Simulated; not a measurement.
## Electronic structure of H4O4Ti (SMILES [OH][Ti]([OH])([OH])[OH]) in real space

The calculation's input:

```
crystal:
  periodic: [false, false, false]
  atoms:
    - {symbol: O, position_ang: [-0.105913, 1.281958, -1.256616]}
    - {symbol: Ti, position_ang: [0.009770, -0.005117, -0.001978]}
    - {symbol: O, position_ang: [1.655288, -0.733347, -0.079642]}
    - {symbol: O, position_ang: [-1.236863, -1.269943, -0.302221]}
    - {symbol: O, position_ang: [-0.273273, 0.700863, 1.630682]}
    - {symbol: H, position_ang: [-0.795464, 1.443245, -1.901695]}
    - {symbol: H, position_ang: [2.271812, -0.921403, 0.628990]}
    - {symbol: H, position_ang: [-1.131400, -2.162330, -0.634095]}
    - {symbol: H, position_ang: [-0.305358, 1.619776, 1.899375]}
basis:
  gaussian: {orbitals: def2-TZVPP}
hamiltonian: {xc: pbe0, dispersion: d4}
output: {orbitals: {seedname: orbitals}}
```

Command:

```sh
dft run in.yaml --threads 4 --pin off --events-out ev --progress --plain --max-ram 10444MiB
```

Geometry: PBE0-D4/def2-TZVP.

Theory: RKS PBE0-D4/def2-TZVPP.

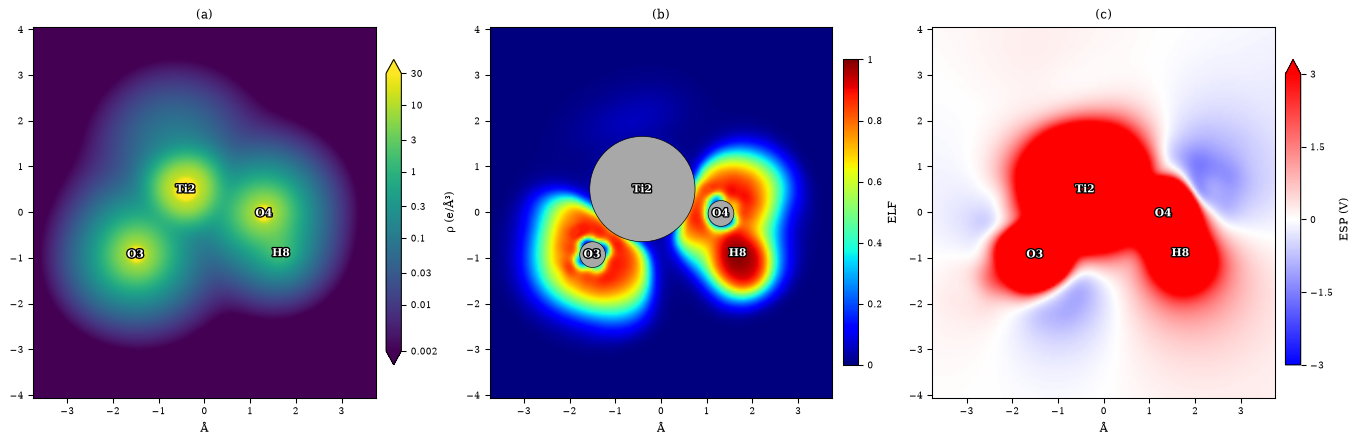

Figure 1. (a) total electron density; (b) ELF; (c) electrostatic potential on the plane of atoms O3, Ti2 and O4. Grey discs cover the atomic cores in the ELF map.

**Read the bonding off the picture.**

Atoms in the plane: Ti, O and H. Ti–O (1.80 Å): the density is about 1 e/Å³ at the midpoint; the ELF peaks at about 0.85 in the valence shell of O, 0.5 Å from its nucleus, and is about 0.25 at the midpoint. O–H (0.96 Å): ρ is about 3.8 e/Å³ halfway; the ELF climbs to about 1 towards the hydrogen, as it does in any bond to H (a covalent bond by its length). In this plane, outside the dense part of the molecule, the potential is most negative (−1.6 V) near O3 and O4.

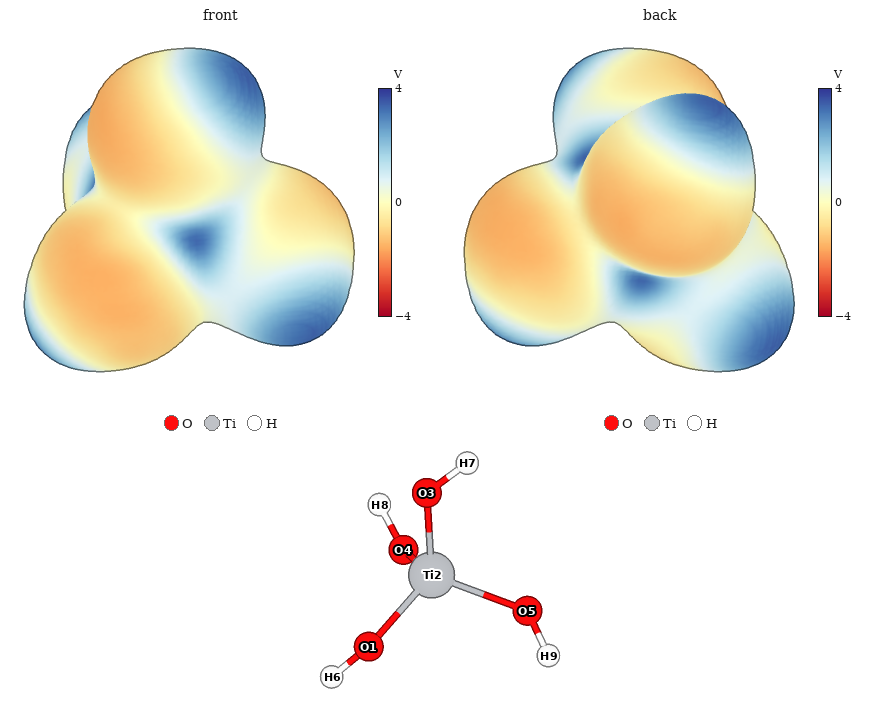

Figure 2. The molecular electrostatic potential painted on the density surface at 0.004 e/bohr³, seen from the front and from behind; the colour scale runs from red (negative) to blue (positive). The bare structure is drawn below in the same view.

**Which sites attract a positive test charge, and which a negative one?**

A positive charge is drawn to the negative regions and a negative charge to the positive ones. The most negative region (about −1.6 V, or −37 kcal/mol for a unit charge) lies over O1, O3, O4 and O5, the most positive (about +3.4 V, or +78 kcal/mol for a unit charge) over the H and Ti atoms.

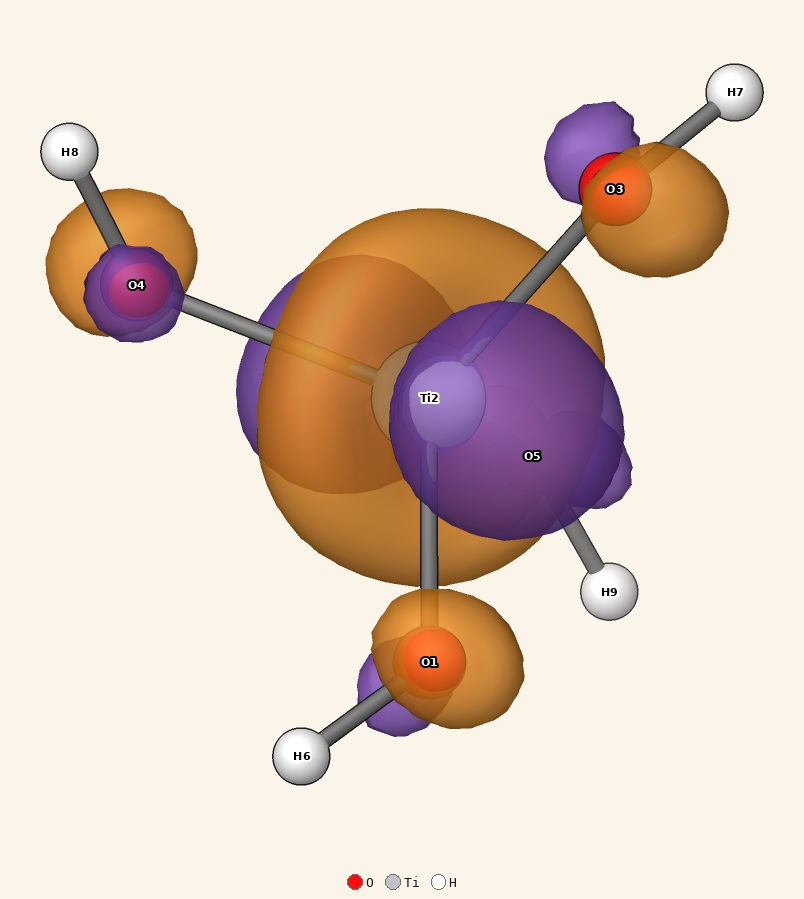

Figure 3. The LUMO at ±0.15 Å⁻³ᐟ² (orange and purple are the two phases), seen at a tilt.

**Where does this orbital lie, and at what energy?**

By Hirshfeld shares it lies mainly on Ti2 (about 75 %). Its energy is −1.12 eV.

The PBE0-D4/def2-TZVPP single point behind this (9 atoms in its input) took 3 s on 4 threads of Arm Neoverse V2. The host was shared, and the program was a development build.
